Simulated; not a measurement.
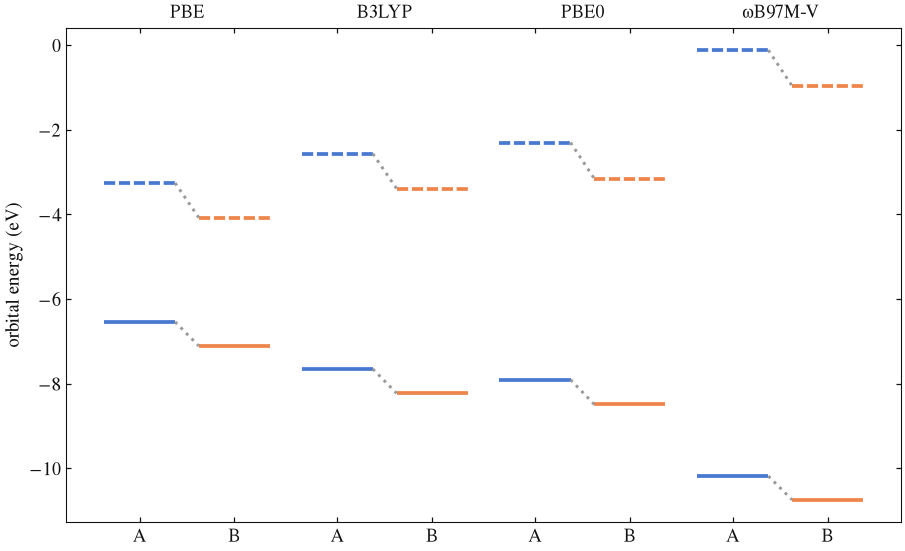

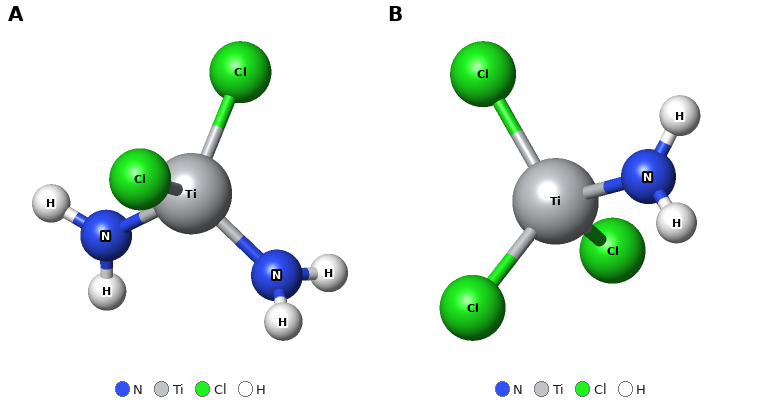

One change: A, TiN₂H₄Cl₂ (SMILES [NH2][Ti]([NH2])([Cl])[Cl]), becomes B, TiNH₂Cl₃ (SMILES [NH2][Ti]([Cl])([Cl])[Cl]). NH₂ on Ti is replaced by Cl. HOMO (solid) and LUMO (dashed) computed in def2-TZVPP at PBE0-D4/def2-TZVP geometries, both minima by their frequencies, gas phase.

What does the change do to HOMO and LUMO?

PBE: the HOMO falls by 0.57 eV, the LUMO falls by 0.82 eV, and the separation goes from 3.28 to 3.03 eV. B3LYP: the HOMO falls by 0.57 eV, the LUMO falls by 0.83 eV, and the separation goes from 5.09 to 4.84 eV. PBE0: the HOMO falls by 0.59 eV, the LUMO falls by 0.85 eV, and the separation goes from 5.60 to 5.34 eV. ωB97M-V: the HOMO falls by 0.56 eV, the LUMO falls by 0.84 eV, and the separation goes from 10.06 to 9.78 eV.

Do the functionals agree on the effect?

They agree on the direction for both levels; the HOMO shift lies between −0.59 and −0.56 eV and the LUMO shift between −0.85 and −0.82 eV, while the separations themselves differ by up to 6.8 eV between functionals.
